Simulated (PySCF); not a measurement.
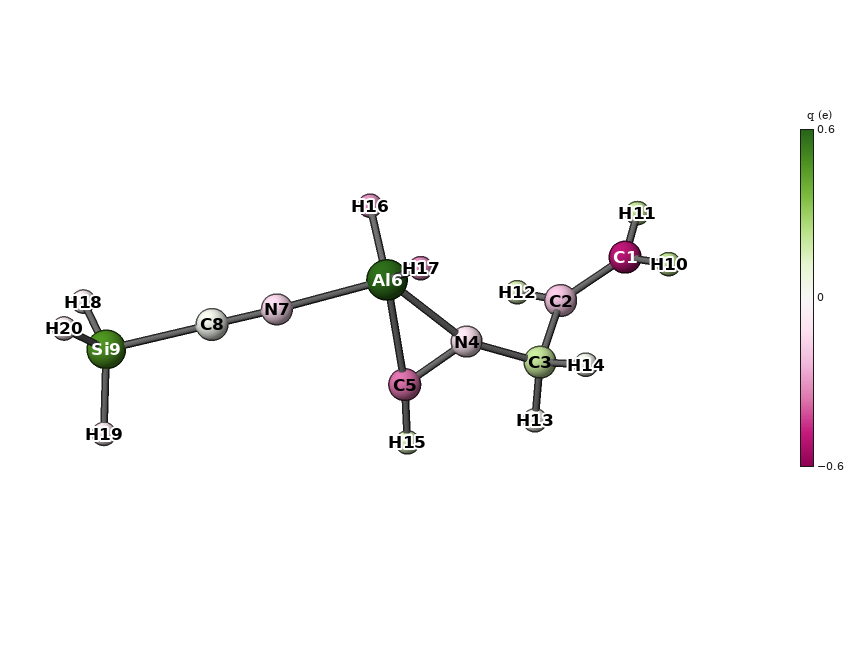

Atoms are coloured by their ESP-fitted charges. The geometry was computed by an optimisation with GFN2-xTB. No frequency run is at hand to confirm it as a minimum. Method: PBE0/pcSseg-1, gas phase (PySCF 2.14.0).

### Which atom carries the highest charge (most positive or least negative)?

Al6 (0.57 e).

### And the lowest?

C1 (−0.50 e).

Give the ESP-fitted charges atom by atom.

```
atom  value (e)
  C1      −0.50
  C2      −0.19
  C3       0.20
  N4      −0.10
  C5      −0.36
 Al6       0.57
  N7      −0.14
  C8       0.03
 Si9       0.48
 H10       0.21
 H11       0.20
 H12       0.17
 H13       0.01
 H14       0.04
 H15       0.15
 H16      −0.30
 H17      −0.31
 H18      −0.05
 H19      −0.06
 H20      −0.06
```

The geometry is semi-empirical. Around Al, Si such bond lengths and angles can be off by a tenth of an ångström or more and by several degrees, and values that hang on the shape move with them.

Time and hardware: the PBE0/pcSseg-1 NMR shielding run behind this (20 atoms in its input) needed 1.9 min of wall time on one thread of Arm Neoverse N1, with a peak memory of 1 GiB. The host was shared with other jobs.
